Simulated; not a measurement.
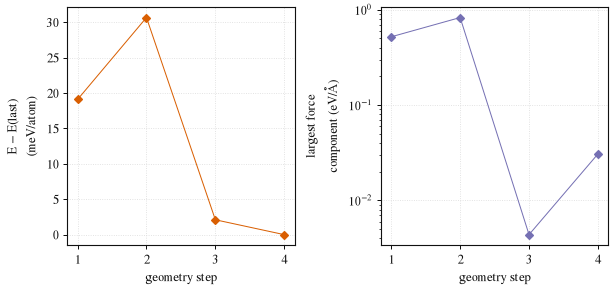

The picture comes from a calculation with the program.

History of a geometry optimisation. The volume is held, while cell shape and atoms may move. A closing SCF on a freshly chosen basis isn't drawn.

```
crystal:
  lattice:
    - [1.9681457453, 1.1363094758, 6.1118831745]
    - [-1.9681457453, 1.1363094758, 6.1118831745]
    - [0.0, -2.2726189517, 6.1118831745]
  atoms:
    - { symbol: Pa, position: [0.0, 0.0, 0.0], spin: 0.79 }
    - { symbol: S, position: [0.2588643536, 0.2588643536, 0.2588643536] }
    - { symbol: S, position: [0.7411356464, 0.7411356464, 0.7411356464] }
basis:
  ecutwfc: 420
  ecutrho_ratio: 4
kpoints:
  mp_grid: { grid: [6, 6, 6] }
hamiltonian:
  xc: pbesol
scf:
  occupations: { method: gaussian, width: 0.05 }
output:
  forces: true
  stress: true
  eigenvalues: true
  populations: true
magnetization:
  spin_polarized: true
relax:
  f_tol: 0.04
  max_steps: 40
  cell: { stress_tol: 0.4, fix: [volume] }
```

How did it end, and what did it gain?

The optimisation met its thresholds at geometry 4, counting the start as the first. The energy fell by about 19 meV/atom from the first step to the last. Step 2 went uphill and was rejected by the line search. The largest force component goes from about 0.52 eV/Å at the start to 0.031 eV/Å at the end, with a peak of 0.83 eV/Å at step 2. The cell changes shape at fixed volume (not drawn): a, b and c change by −3 %, −3 % and −3 %.

Cost: the PBEsol fixed-volume relaxation behind this (3 atoms in its input) took 25 s of wall time on 4 threads (processor not recorded). The program was a development build.
